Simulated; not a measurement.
## Two runs on PdS$_{2}$

System: PdS$_{2}$ (slab, 6 atoms in the cell).
Method of run 1: DFT PBE+D3(BJ), scalar-relativistic, plane waves, PAW, no spin polarisation.

Text and figures count atoms from 1; the logs count them from 0 in places.

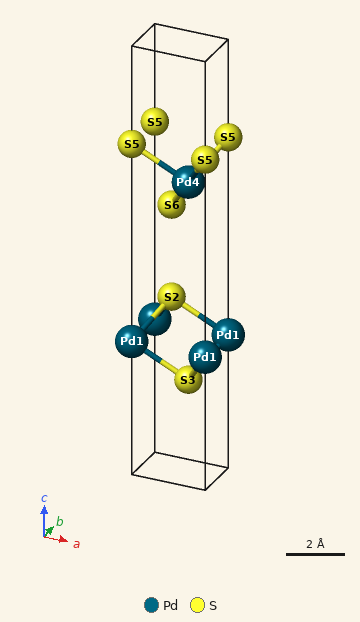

Fig. 1: The structure (ball-and-stick view of the cell of the calculation, with the vacuum cut short, seen slightly off an axis; atoms are numbered from 1 in the order of the input).

**Input, run 1**
```yaml
crystal:
  lattice:
    - [3.5116056607, 0.0, 0.0]
    - [-1.7558028304, 3.0411397103, 0.0]
    - [0.0, 0.0, 22.5312377088]
  atoms:
    - { symbol: Pd, position: [0.0, 0.0, 0.2555478532] }
    - { symbol: S, position: [0.3333333333, 0.6666666667, 0.31137299] }
    - { symbol: S, position: [0.6666666667, 0.3333333333, 0.1997227164] }
    - { symbol: Pd, position: [-0.3333333333, 0.3333333333, 0.513217624] }
    - { symbol: S, position: [0.0, 1.0, 0.5690427607] }
    - { symbol: S, position: [0.3333333333, 0.6666666667, 0.4573924872] }
basis:
  ecutwfc: 420
kpoints:
  mp_grid: { grid: [9, 9, 1] }
hamiltonian:
  xc: pbe
  dispersion: d3bj
scf:
  occupations: { method: gaussian, width: 0.05 }
output:
  forces: true
  eigenvalues: true
efield:
  axis: 3
  dipole_correction: true
  ramp_width: 0.04
```

Launched with:
```bash
dft run input.yaml --threads 1 --pin off --max-ram 3072MiB --backend cpu --events-out ev --progress --plain --runs-dir out
```

Hardware: 1 thread of AMD EPYC (Zen 5), 64 GiB of memory available, shared host.

**Output, shortened to warnings, some set-up lines, iterations and results (run 1)**
```
Basis set: ecut = 420 eV, 4689 PW (Γ), exchange–correlation on 48×48×320 points (8 copies of the dense FFT grid, shifted against one another)
Symmetry: 6 space group operations
k-points: 12 of 81 (time reversal used)
Initial density: superposition of atomic densities (neutral atoms: chi_scale 0, normalization atom), corrected by the library's trained network
[...]
SCF iter   1: F=—  HF=-17556.773147 eV  |F-HF|=—  |Δ(HF+E_count)|=         —  Δρ=2.40e-3  dr2=3.47e-2  ethr=1.77e-3  p=0.000 e·Å  D=2.62e-8 V/Å  ΔV_dip=-0.00 eV  …
SCF iter   2: F=—  HF=-17556.773912 eV  |F-HF|=—  |Δ(HF+E_count)|=   7.65e-4  Δρ=1.84e-3  dr2=3.08e-2  ethr=5.78e-5  p=-0.000 e·Å  D=-8.25e-5 V/Å  ΔV_dip=0.00 eV  …
SCF iter   3: F=—  HF=-17556.771887 eV  |F-HF|=—  |Δ(HF+E_count)|=   2.03e-3  Δρ=9.20e-4  dr2=3.12e-3  ethr=5.14e-5  p=0.000 e·Å  D=3.92e-6 V/Å  ΔV_dip=-0.00 eV  …
SCF iter   4: F=—  HF=-17556.772266 eV  |F-HF|=—  |Δ(HF+E_count)|=   3.78e-4  Δρ=6.08e-4  dr2=1.15e-3  ethr=5.20e-6  p=-0.000 e·Å  D=-1.75e-5 V/Å  ΔV_dip=0.00 eV  …
SCF iter   5: F=—  HF=-17556.772141 eV  |F-HF|=—  |Δ(HF+E_count)|=   1.24e-4  Δρ=1.23e-4  dr2=1.02e-4  ethr=1.91e-6  p=0.000 e·Å  D=1.84e-5 V/Å  ΔV_dip=-0.00 eV  …
SCF iter   6: F=—  HF=-17556.772167 eV  |F-HF|=—  |Δ(HF+E_count)|=   2.61e-5  Δρ=7.24e-5  dr2=1.68e-5  ethr=1.70e-7  p=-0.000 e·Å  D=-2.13e-5 V/Å  ΔV_dip=0.00 eV  …
SCF iter   7: F=—  HF=-17556.772310 eV  |F-HF|=—  |Δ(HF+E_count)|=   1.43e-4  Δρ=3.84e-5  dr2=2.01e-5  ethr=2.79e-8  p=0.000 e·Å  D=1.68e-4 V/Å  ΔV_dip=-0.00 eV  …
SCF iter   8: F=—  HF=-17556.772309 eV  |F-HF|=—  |Δ(HF+E_count)|=   1.16e-6  Δρ=1.37e-5  dr2=1.15e-6  ethr=2.79e-8  p=-0.000 e·Å  D=-3.17e-5 V/Å  ΔV_dip=0.00 eV  …
SCF iter   9: F=—  HF=-17556.772309 eV  |F-HF|=—  |Δ(HF+E_count)|=   4.48e-7  Δρ=4.95e-6  dr2=1.06e-7  ethr=1.92e-9  p=-0.000 e·Å  D=-6.50e-6 V/Å  ΔV_dip=0.00 eV  …
SCF iter  10: F=-17556.772309 eV  HF=-17556.772309 eV  |F-HF|=5.17e-10  |Δ(HF+E_count)|=   2.46e-8  Δρ=1.02e-6  dr2=3.60e-9  ethr=1.67e-10  p=0.000 e·Å  D=1.75e-7 V/Å  …
SCF 1 converged in 10 iterations: F = -17556.772309 eV  dr2 = 3.60e-9
SCF converged after 10 iterations
Free energy (F): -17556.772309 eV
Harris-Foulkes:  -17556.772309 eV  (|F-HF|=5.17e-10)
Internal energy: -17556.772309 eV  (E = F + TS)
E sigma→0 (E₀):  -17556.772309 eV
Fermi energy:    1.466785 eV
Dipole field:    D = 0.000010 V/Å  (p = 0.000013 e·Å, saw-weighted, corrected)
Work function:   Φ+ = 5.5753 eV   Φ− = 5.5755 eV
Levels:          The Fermi level and band energies are counted from a zero that moves with the ramp; work functions are not
--- Per-component energies (eV) ---
  E_band       = -1107.958587
  E_kinetic    = 1446.709667
  E_local      = -40059.930898  (includes V_loc(G=0)·N_el)
  E_nonlocal   = 544.638823
  E_hartree    = 19202.103848
  E_xc         = -724.107216
  E_vxc        = -770.830061  (∫ρ·V_xc dr)
  E_paw        = -9897.740411  (= ΣΔE_a)
  E_vpaw       = -672.751544  (= ΣTr[D̂ρ^β])
  E_aug_tail   = 0.000415  (compensation charges beyond the density's cutoff)
  E_efield     = 0.000000  (sawtooth field / dipole correction)
  E_vefield    = 0.000000  (∫n·V_field dr)
  E_ewald      = 11933.369996
  E_disp       = -1.816534  (pairwise vdW)
  E_smearing   = -0.000000  (= −TS)
  E_closure    = -0.000000  (closes the sum)
  Σ components = -17556.772309   (vs F -17556.772309, Δ=0.00e0)
--- Forces (eV/Å), atoms counted from 1 ---
  atom   1  Pd     0.00000000     0.00000000     0.01880807
  atom   2  S      0.00000000    -0.00000000    -0.04012367
  atom   3  S     -0.00000000    -0.00000000    -0.00219431
  atom   4  Pd    -0.00000000     0.00000000    -0.01880624
  atom   5  S      0.00000000    -0.00000000     0.00219963
  atom   6  S     -0.00000000     0.00000000     0.04011362
  max |Σ_I F_I| component: 2.90e-6 eV/Å
```

The input of run 2 differs as follows (lines with − go, lines with + come):
```diff
-    - { symbol: Pd, position: [-0.3333333333, 0.3333333333, 0.513217624] }
-    - { symbol: S, position: [0.0, 1.0, 0.5690427607] }
-    - { symbol: S, position: [0.3333333333, 0.6666666667, 0.4573924872] }
+    - { symbol: Pd, position: [0.0, 0.5, 0.513217624] }
+    - { symbol: S, position: [0.3333333333, 1.1666666667, 0.5690427607] }
+    - { symbol: S, position: [0.6666666667, 0.8333333333, 0.4573924872] }
```

Predict how the results change.

With the same functional and potentials, run 2 lies 4.7 meV per atom lower. The gap on the mesh goes from 0.72 to 0.85 eV. The work function goes from 5.58 to 5.62 eV. The SCF takes 9 iterations against 10. The irreducible k-points go from 12 to 25. On the same kind of shared host run 2 took about 2 times as long.

**Output, shortened to warnings, some set-up lines, iterations and results (run 2)**
```
Basis set: ecut = 420 eV, 4689 PW (Γ), exchange–correlation on 48×48×320 points (8 copies of the dense FFT grid, shifted against one another)
Symmetry: 2 space group operations
k-points: 25 of 81 (time reversal used)
Initial density: superposition of atomic densities (neutral atoms: chi_scale 0, normalization atom), corrected by the library's trained network
[...]
SCF iter   1: F=—  HF=-17556.801159 eV  |F-HF|=—  |Δ(HF+E_count)|=         —  Δρ=2.29e-3  dr2=3.58e-2  ethr=1.77e-3  p=0.000 e·Å  D=2.39e-8 V/Å  ΔV_dip=-0.00 eV  …
SCF iter   2: F=—  HF=-17556.802406 eV  |F-HF|=—  |Δ(HF+E_count)|=   1.25e-3  Δρ=1.86e-3  dr2=3.27e-2  ethr=5.97e-5  p=-0.000 e·Å  D=-9.74e-6 V/Å  ΔV_dip=0.00 eV  …
SCF iter   3: F=—  HF=-17556.800192 eV  |F-HF|=—  |Δ(HF+E_count)|=   2.21e-3  Δρ=8.85e-4  dr2=2.59e-3  ethr=5.46e-5  p=0.000 e·Å  D=9.18e-6 V/Å  ΔV_dip=-0.00 eV  …
SCF iter   4: F=—  HF=-17556.800641 eV  |F-HF|=—  |Δ(HF+E_count)|=   4.50e-4  Δρ=6.37e-4  dr2=1.27e-3  ethr=4.31e-6  p=-0.000 e·Å  D=-6.31e-6 V/Å  ΔV_dip=0.00 eV  …
SCF iter   5: F=—  HF=-17556.800483 eV  |F-HF|=—  |Δ(HF+E_count)|=   1.58e-4  Δρ=1.25e-4  dr2=8.27e-5  ethr=2.12e-6  p=0.000 e·Å  D=1.44e-6 V/Å  ΔV_dip=-0.00 eV  …
SCF iter   6: F=—  HF=-17556.800616 eV  |F-HF|=—  |Δ(HF+E_count)|=   1.33e-4  Δρ=6.61e-5  dr2=1.18e-5  ethr=1.38e-7  p=-0.000 e·Å  D=-4.57e-6 V/Å  ΔV_dip=0.00 eV  …
SCF iter   7: F=—  HF=-17556.800631 eV  |F-HF|=—  |Δ(HF+E_count)|=   1.49e-5  Δρ=1.53e-5  dr2=1.56e-6  ethr=1.97e-8  p=0.000 e·Å  D=3.21e-5 V/Å  ΔV_dip=-0.00 eV  …
SCF iter   8: F=—  HF=-17556.800632 eV  |F-HF|=—  |Δ(HF+E_count)|=   7.90e-7  Δρ=1.72e-5  dr2=3.82e-6  ethr=2.60e-9  p=-0.000 e·Å  D=-7.27e-5 V/Å  ΔV_dip=0.00 eV  …
SCF iter   9: F=-17556.800632 eV  HF=-17556.800632 eV  |F-HF|=7.06e-9  |Δ(HF+E_count)|=   2.49e-7  Δρ=4.60e-6  dr2=9.71e-8  ethr=1.67e-10  p=0.000 e·Å  D=6.52e-6 V/Å  …
SCF 1 converged in 9 iterations: F = -17556.800632 eV  dr2 = 9.71e-8
SCF converged after 9 iterations
Free energy (F): -17556.800632 eV
Harris-Foulkes:  -17556.800632 eV  (|F-HF|=7.06e-9)
Internal energy: -17556.800632 eV  (E = F + TS)
E sigma→0 (E₀):  -17556.800632 eV
Fermi energy:    1.418467 eV
Dipole field:    D = -0.000132 V/Å  (p = -0.000176 e·Å, saw-weighted, corrected)
Work function:   Φ+ = 5.6190 eV   Φ− = 5.6160 eV
Levels:          The Fermi level and band energies are counted from a zero that moves with the ramp; work functions are not
--- Per-component energies (eV) ---
  E_band       = -1108.308840
  E_kinetic    = 1446.516931
  E_local      = -40058.371576  (includes V_loc(G=0)·N_el)
  E_nonlocal   = 544.522617
  E_hartree    = 19201.239776
  E_xc         = -724.032758
  E_vxc        = -770.731088  (∫ρ·V_xc dr)
  E_paw        = -9897.699325  (= ΣΔE_a)
  E_vpaw       = -672.693480  (= ΣTr[D̂ρ^β])
  E_aug_tail   = 0.000426  (compensation charges beyond the density's cutoff)
  E_efield     = 0.000000  (sawtooth field / dipole correction)
  E_vefield    = 0.000000  (∫n·V_field dr)
  E_ewald      = 11932.841534
  E_disp       = -1.818257  (pairwise vdW)
  E_smearing   = -0.000000  (= −TS)
  E_closure    = 0.000000  (closes the sum)
  Σ components = -17556.800632   (vs F -17556.800632, Δ=0.00e0)
--- Forces (eV/Å), atoms counted from 1 ---
  atom   1  Pd     0.01886769     0.01089327     0.05319799
  atom   2  S     -0.03135181    -0.01810097     0.01765694
  atom   3  S     -0.01970988    -0.01137950    -0.00457253
  atom   4  Pd    -0.01887018    -0.01089470    -0.05330902
  atom   5  S      0.01971207     0.01138077     0.00460029
  atom   6  S      0.03135249     0.01810137    -0.01764296
  max |Σ_I F_I| component: 6.93e-5 eV/Å
```

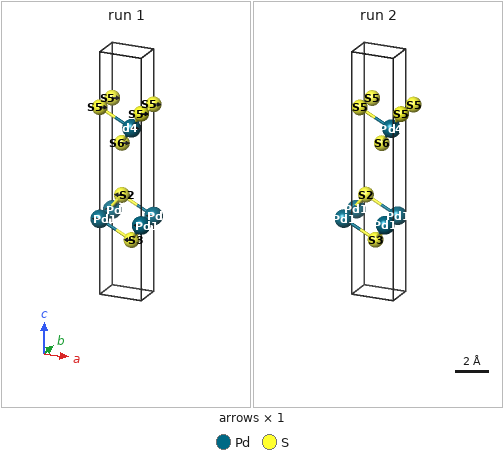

Fig. 2: The two input geometries at one scale (ball-and-stick view of the cell of the calculation, with the vacuum cut short, seen slightly off an axis). The black arrows on the first give the shifts of the atoms relative to the cell, at true length. The largest moves, 0.51 Å, are those of Pd1, S2, S3, Pd4, S5 and S6. Largest moves by element: S 0.51 Å, Pd 0.51 Å. The cell stays as it was.

**The two runs side by side**

| quantity | run 1 | run 2 |
| --- | --- | --- |
| outcome | converged | converged |
| free energy per atom (eV) | −2926.1287 | −2926.1334 |
| gap on the mesh (eV) | 0.72 | 0.85 |
| work function (eV) | 5.58 | 5.62 |
| largest force (eV/Å) | 0.040 | 0.058 |
| SCF iterations | 10 | 9 |
| irreducible k-points | 12 | 25 |
| plane waves at Γ | 4689 | 4689 |
| wall time (shared host) | 4.2 s | 8.7 s |
